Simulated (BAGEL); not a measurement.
# HF/3-21G (density fitting with qzvpp-jkfit) run of [SiCl3]+ (SMILES Cl[Si+](Cl)Cl)

What is the energy change on altering one bond length of [SiCl3]+ at HF/3-21G (density fitting with qzvpp-jkfit)? 

Program for the calculation: BAGEL 1.2.2.

2 further runs of the same task are left out: 1 that didn't finish, 1 set aside as unsound or not needed.

## 1. Starting point

[SiCl3]+: 4 atoms, total charge +1, spin state singlet. SMILES: `Cl[Si+](Cl)Cl`. Geometry: relaxed at PBE0-D4/def2-TZVP.

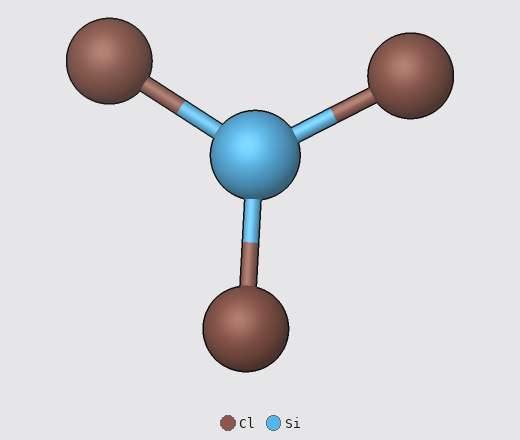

The structure, seen from a chosen angle (chlorine brown, silicon blue).

## 2. The energy at HF/3-21G (density fitting with qzvpp-jkfit)

Input file job.json:

```json
{ "bagel" : [

{
  "title" : "molecule",
  "basis" : "3-21g",
  "df_basis" : "qzvpp-jkfit",
  "angstrom" : true,
  "geometry" : [
    { "atom" : "Cl", "xyz" : [   -1.556000,   -0.622300,    0.990900 ] },
    { "atom" : "Si", "xyz" : [    0.000000,   -0.000100,   -0.000100 ] },
    { "atom" : "Cl", "xyz" : [    1.772000,   -0.669600,    0.449500 ] },
    { "atom" : "Cl", "xyz" : [   -0.216000,    1.292000,   -1.440300 ] }
  ]
},
{
  "title" : "hf",
  "charge" : 1
},
{
  "title" : "print",
  "file" : "orbitals.molden",
  "orbitals" : true
}

]}
```

On the command line:

```sh
BAGEL_NUM_THREADS=1 BAGEL job.json > job.out
```

Standard output:

```text
* using 1 threads per process

  ===============================================================
  ===============================================================

  *** Geometry ***

  { "atom" : "Cl", "xyz" : [     -2.940414,     -1.175977,      1.872530 ] },
  { "atom" : "Si", "xyz" : [      0.000000,     -0.000189,     -0.000189 ] },
  { "atom" : "Cl", "xyz" : [      3.348595,     -1.265361,      0.849432 ] },
  { "atom" : "Cl", "xyz" : [     -0.408181,      2.441526,     -2.721773 ] },

  Number of auxiliary basis functions:      512

  Since a DF basis is specified, we compute 2- and 3-index integrals:
    o Being stored without compression. Storage requirement is 0.011 GB

  Number of basis functions:       52
  Number of electrons      :       65

    * METHOD: MOLECULE                             0.23

  *** RHF ***

  === Nuclear Repulsion ===
   330.1271509275

      * DIIS with orbital gradients will be used.

  === RHF iteration (3-21g) ===
      0      -1658.88692002          0.01406953           0.06
      1      -1659.00060125          0.00640705           0.07
      2      -1659.02038489          0.00053570           0.05
      3      -1659.02065686          0.00015503           0.07
      4      -1659.02068607          0.00003374           0.07
      5      -1659.02068727          0.00000802           0.06
      6      -1659.02068733          0.00000088           0.07
      7      -1659.02068733          0.00000021           0.07
      8      -1659.02068733          0.00000007           0.06
      9      -1659.02068733          0.00000001           0.07
     10      -1659.02068733          0.00000000           0.07
    * SCF iteration converged.

    * Permanent dipole moment:
           (   -0.000019,     0.000271,     0.000286) a.u.

    * METHOD: HF                                   0.86

    * METHOD: PRINT                                0.01

  ===============================================================
```

It took 1.3 s on 1 thread of Intel Xeon Platinum 8375C at 2.90GHz (Ice Lake), shared host; peak memory 0.092 GiB.

## 3. The distorted shape

Input file hf.json:

```json
{ "bagel": [

{
  "title": "molecule",
  "basis": "3-21g",
  "df_basis": "qzvpp-jkfit",
  "angstrom": "true",
  "geometry": [
    { "atom": "Cl", "xyz": [      -1.523602,      -0.816105,       1.206918 ] },
    { "atom": "Si", "xyz": [       0.032398,      -0.193905,       0.215918 ] },
    { "atom": "Cl", "xyz": [       1.804398,      -0.863405,       0.665518 ] },
    { "atom": "Cl", "xyz": [      -0.216000,       1.292000,      -1.440300 ] }
  ]
},

{
  "title": "hf",
  "charge": 1
},

{
  "title": "print",
  "file": "orbitals.molden",
  "orbitals": "true"
}

]}
```

On the command line:

```sh
BAGEL_NUM_THREADS=1 BAGEL hf.json > hf.out
```

Standard output:

```text
* using 1 threads per process

  ===============================================================
  ===============================================================

  *** Geometry ***

  { "atom" : "Cl", "xyz" : [     -2.879191,     -1.542215,      2.280744 ] },
  { "atom" : "Si", "xyz" : [      0.061223,     -0.366427,      0.408026 ] },
  { "atom" : "Cl", "xyz" : [      3.409818,     -1.631599,      1.257647 ] },
  { "atom" : "Cl", "xyz" : [     -0.408181,      2.441526,     -2.721773 ] },

  Number of auxiliary basis functions:      512

  Since a DF basis is specified, we compute 2- and 3-index integrals:
    o Being stored without compression. Storage requirement is 0.011 GB

  Number of basis functions:       52
  Number of electrons      :       65

    * METHOD: MOLECULE                             0.26

  *** RHF ***

  === Nuclear Repulsion ===
   315.2934582682

      * DIIS with orbital gradients will be used.

  === RHF iteration (3-21g) ===
      0      -1658.86216758          0.01554428           0.08
      1      -1658.98441620          0.00818217           0.06
      2      -1659.01674278          0.00084066           0.06
      3      -1659.01736957          0.00029125           0.07
      4      -1659.01748150          0.00010755           0.06
      5      -1659.01749459          0.00003673           0.06
      6      -1659.01749660          0.00001079           0.07
      7      -1659.01749679          0.00000240           0.06
      8      -1659.01749680          0.00000081           0.06
      9      -1659.01749680          0.00000016           0.07
     10      -1659.01749680          0.00000006           0.06
     11      -1659.01749680          0.00000002           0.07
     12      -1659.01749680          0.00000001           0.06
    * SCF iteration converged.

    * Permanent dipole moment:
           (   -0.041253,     0.246963,    -0.274711) a.u.

    * METHOD: HF                                   0.98

    * METHOD: PRINT                                0.01

  ===============================================================
```

It took 1.4 s on 1 thread of Intel Xeon Platinum 8375C at 2.90GHz (Ice Lake), shared host; peak memory 0.093 GiB.

## 4. Summary of results

Level: HF/3-21G (density fitting with qzvpp-jkfit).

| quantity | value |
| --- | --- |
| first shape: total energy | -1659.02069 Eh |
| first shape: HOMO energy | -19.57 eV |
| first shape: LUMO energy | -6.32 eV |
| first shape: HOMO–LUMO gap | 13.25 eV |
| distorted shape: total energy | -1659.01750 Eh |
| distorted shape: HOMO energy | -19.11 eV |
| distorted shape: LUMO energy | -6.64 eV |
| distorted shape: HOMO–LUMO gap | 12.46 eV |
| energy change with the Si2–Cl4 bond stretched from 1.947 to 2.239 Å | 0.087 eV |

What this shows: With the Si2–Cl4 bond stretched from 1.947 to 2.239 Å the energy rises by 0.09 eV (8.4 kJ/mol). The first shape isn't relaxed at this level, so the change isn't measured from a minimum.
